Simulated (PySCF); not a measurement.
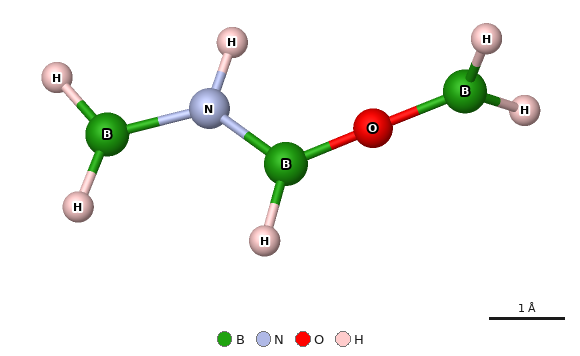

This is the input geometry for a relaxation of B₃NH₆O. The picture is a ball-and-stick view, seen from a free direction.

The start comes from GFN2-xTB. Its atoms were then displaced at random by about 0.01 Å.

All numbers below come from PBE0-D3(BJ)/def2-SVP geometry optimisation, gas phase in PySCF.

```xyz
11

B     2.3617    0.0723    0.7014
N     0.9605    0.2959    0.5482
B    -0.0528   -0.6118    0.0492
O    -1.2533   -0.2254   -0.0072
B    -2.5200    0.1708   -0.0667
H     2.7906   -0.9305    0.3886
H     3.0165    0.9618    1.1222
H     0.6172    1.2101    0.8177
H     0.2753   -1.6834   -0.2672
H    -2.9200    0.7063   -1.0238
H    -3.2376    0.0081    0.8817
```

Question: What does the optimiser find from here?

Answer: H10 moves most after the best rigid fit: 0.11 Å. Largest moves by element: H 0.11 Å, B 0.08 Å, O 0.08 Å, N 0.06 Å. Among the contacts that change: B3–O4 1.262 → 1.347 Å, B1–H6 1.135 → 1.207 Å, B5–H10 1.167 → 1.211 Å, B3–H9 1.165 → 1.205 Å. Among the angles between lasting bonds that change: B3–O4–B5 179.5° → 176.6°, B1–N2–B3 128.7° → 125.9°, O4–B3–H9 122.5° → 119.7°. Over 9 geometry steps the energy falls by 0.338 eV.

Final geometry:

```xyz
11

B     2.3686    0.0722    0.6957
N     0.9910    0.3491    0.5677
B    -0.0043   -0.5567    0.0800
O    -1.2897   -0.1606    0.0141
B    -2.5816    0.1564   -0.0718
H     2.7792   -1.0156    0.3702
H     3.1076    0.9258    1.1278
H     0.6651    1.2704    0.8475
H     0.2960   -1.6690   -0.2733
H    -2.9944    0.6569   -1.0949
H    -3.2993   -0.0548    0.8811
```

The end point in the same view:

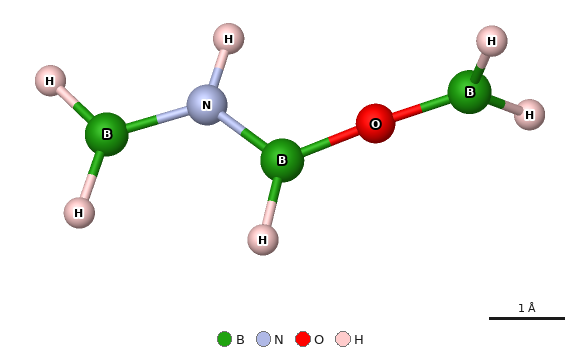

Run time: the PBE0-D3(BJ)/def2-SVP geometry optimisation behind this (11 atoms in its input) took 29 s of wall time on one thread of Arm Neoverse V2, with a peak memory of 0.4 GiB. The host was shared with other jobs, which can slow a run.
